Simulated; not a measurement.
# Unstable phonons of MgI₂

MgI₂ in the cubic space group Fm3̄m, a = 7.415 Å. The plot shows phonons computed with PBEsol from force constants that density-functional perturbation theory gave on 2 × 2 × 2 wavevectors (a plane-wave cutoff of 420 eV and 12 × 12 × 12 k-points), at the computed lattice constants.

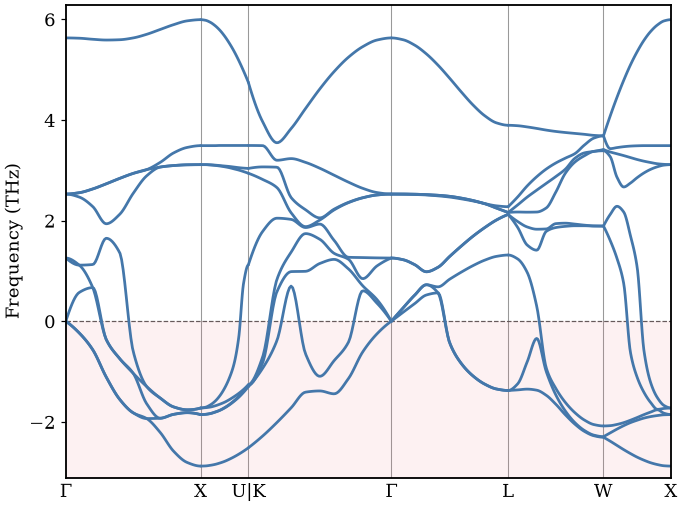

Imaginary frequencies are drawn below zero, as usual. Five branches dip below zero; the softest mode has 2.88i THz, at X. In the harmonic approximation the energy therefore falls when the atoms are displaced along that mode, so this structure of MgI₂ isn't a minimum of the energy with PBEsol. In it I has 100 % of the kinetic energy. Interpolated over the whole Brillouin zone, roughly 35 % of the modes are imaginary.

This is a hypothetical crystal: its structure was drawn up for calculations, not measured.

Run time: 99 s on 4 threads of Intel Xeon Platinum 8488C (Sapphire Rapids), shared host (DFPT phonons, PBEsol, MgI2, 3 atoms, k-mesh 12×12×12, cutoff 420 eV, q-mesh 2×2×2).
